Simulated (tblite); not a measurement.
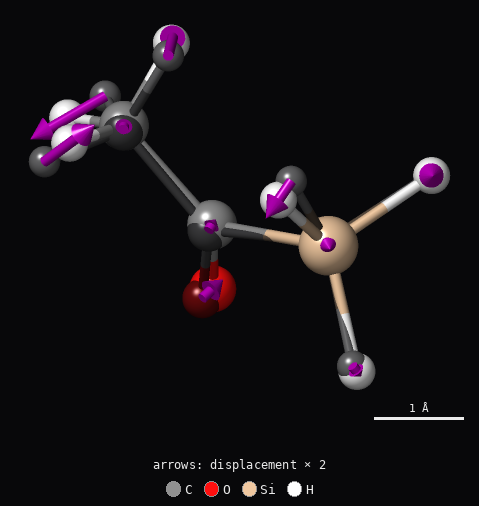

A relaxation of C₂H₆OSi. The starting structure is drawn faded, the final one solid; purple arrows show the displacements, 2 times their true length. The two geometries are superimposed by the best rigid fit.

A ball-and-stick model, seen from a free direction.

These are results of GFN2-xTB geometry optimisation, gas phase in tblite, not measurements. 

### Atoms of which element are displaced furthest, and by how much?

Hydrogen: up to 0.50 Å, against 0.18 Å for oxygen.

### What happened in the run?

An H atom moves most after the best rigid fit: 0.50 Å. Largest moves by element: H 0.50 Å, O 0.18 Å, C 0.09 Å, Si 0.08 Å. Near-neighbour distances that change, for instance: C–Si 1.854 → 1.927 Å, C–H 1.120 → 1.088 Å, H–Si 1.494 → 1.464 Å, H–Si 1.445 → 1.457 Å. Bond angles that change, for instance: C–C–H 104.5° → 111.3°, H–C–H 114.0° → 107.9°, H–C–H 104.9° → 110.1°. Among other motions, groups turn about C–C by about 30°. Over 58 geometry steps the energy falls by 19.4 kJ/mol. The run took 0.56 s on 1 thread of Intel(R) Xeon(R) Processor @ 2.50GHz (shared host).
